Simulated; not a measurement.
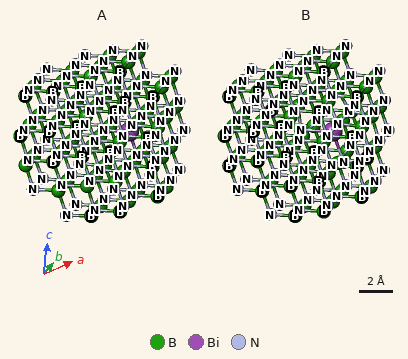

Two geometries of a defect cell of composition B63BiN64, drawn at one scale. One is the start of a relaxation, the other its converged end. A ball-and-stick model of the atoms within 5.8 Å of the atom that moves most (axes of the cell of the calculation (origin shifted)), seen slightly off an axis.

The calculation used DFT, PBEsol, PAW, plane waves. Settings: plane-wave cutoff 420 eV; k-point mesh 1 × 1 × 1; mesh shifted by (0.25, 0.25, 0.25); no spin polarisation; atoms relaxed in a fixed cell; force threshold 0.03 eV/Å; at most 80 steps.

Which of the two is the end point?

Answer. Structure B is the relaxed one. The largest moves, 0.46 Å, are those of N atoms. By element the largest moves are N 0.46 Å, B 0.14 Å, Bi 0.04 Å. The lattice vectors keep their values. Near-neighbour distances that change, for instance: Bi–N 1.548 → 2.025 Å, Bi–N 1.585 → 2.025 Å, B–N 1.624 → 1.498 Å, B–N 1.607 → 1.512 Å. Bond angles that change, for instance: B–N–Bi 111.2° → 96.4°, N–B–N 111.3° → 96.5°, B–N–Bi 109.4° → 95.0°. After 8 accepted moves (9 points after the start) the energy has fallen by 26.508 eV per cell of the calculation. The largest force component goes from 23 to 0.0079 eV/Å. 1 step only repeated the SCF at the same geometry. Cost: 9.4 s on 1 × NVIDIA GB200 with 8 threads of Arm Neoverse-V2, peak memory 1.9 GiB.
